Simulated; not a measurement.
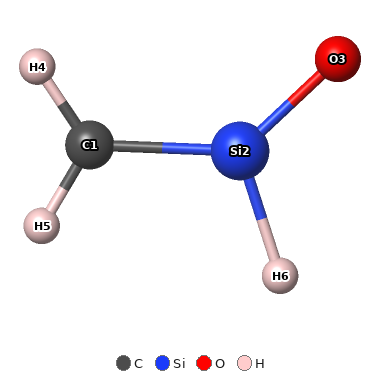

The system is CH3OSi, SMILES C=[SiH][O-], charge −1; the picture shows the reference structure. 
- The first coordinate is: angle H4–C1–Si2; the second: dihedral H4–C1–Si2–O3.
- Nothing is relaxed (all other coordinates rigid).
- Grid: 11 × 10 points; 66 points were computed and 44 follow by symmetry.
- All energies are given in kJ/mol relative to the lowest grid point.
- Energies and slopes of some neighbouring points disagree (a jump in structure or state, or too coarse a mesh).
- Method: RKS PBE0-D4/def2-TZVPD.

Its coordinates:

```xyz
6

C    -0.4903    0.3751   -0.7105
Si    0.3796   -0.4226    0.5532
O     0.6227   -1.9062    0.9361
H    -1.0514   -0.1135   -1.5020
H    -0.4884    1.4632   -0.7334
H     1.0279    0.6041    1.4567
```

Range: angle H4–C1–Si2 from 80.8 to 170.8°; dihedral H4–C1–Si2–O3 from −180 to 144°.

What will the energy surface look like?

Answer. The lowest grid point is at angle H4–C1–Si2 = 125.8°, dihedral H4–C1–Si2–O3 = 0°. Some other grid points that lie below all their computed neighbours, which need not make them true minima: angle H4–C1–Si2 = 125.8°, dihedral H4–C1–Si2–O3 = −180° (2.4 kJ/mol higher). The highest grid point, angle H4–C1–Si2 = 170.8°, dihedral H4–C1–Si2–O3 = −108°, lies 207 kJ/mol above the lowest.

| dihedral H4–C1–Si2–O3 ↓, angle H4–C1–Si2 → | 80.8 | 89.8 | 98.8 | 107.8 | 116.8 | 125.8 | 134.8 | 143.8 | 152.8 | 161.8 | 170.8 |
| --- | --- | --- | --- | --- | --- | --- | --- | --- | --- | --- | --- |
| 144 | 138 | 97 | 67 | 45 | 33 | 30 | 37 | 54 | 80 | 115 | 159 |
| 108 | 198 | 159 | 129 | 107 | 94 | 91 | 96 | 110 | 134 | 166 | 207 |
| 72 | 206 | 165 | 133 | 109 | 95 | 89 | 94 | 107 | 130 | 163 | 204 |
| 36 | 152 | 108 | 74 | 49 | 34 | 28 | 33 | 48 | 73 | 108 | 153 |
| 0 | 124 | 80 | 45 | 20 | 5 | 0 | 5 | 21 | 47 | 83 | 130 |
| −36 | 152 | 108 | 74 | 49 | 34 | 28 | 33 | 48 | 73 | 108 | 153 |
| −72 | 206 | 165 | 133 | 109 | 95 | 89 | 94 | 107 | 130 | 163 | 204 |
| −108 | 198 | 159 | 129 | 107 | 94 | 91 | 96 | 110 | 134 | 166 | 207 |
| −144 | 138 | 97 | 67 | 45 | 33 | 30 | 37 | 54 | 80 | 115 | 159 |
| −180 | 109 | 68 | 37 | 16 | 4 | 2 | 10 | 27 | 54 | 91 | 136 |

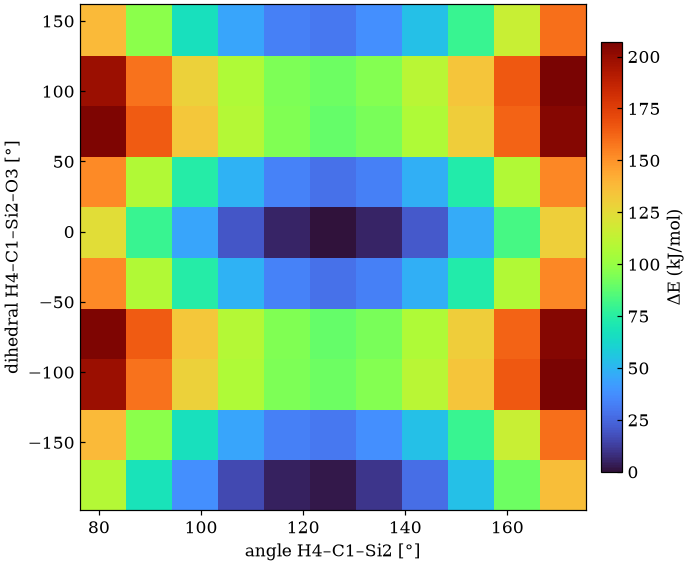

In the figure: one coloured cell a grid point.

Each point was launched as `dft run input.yaml --threads 1 --pin off --max-ram 2560MiB --backend cpu --events-out ev --progress --plain --runs-dir out`. Time for the 66 points that were run: 4.9 min on 1 thread of Arm Neoverse V2, with other jobs on the host.
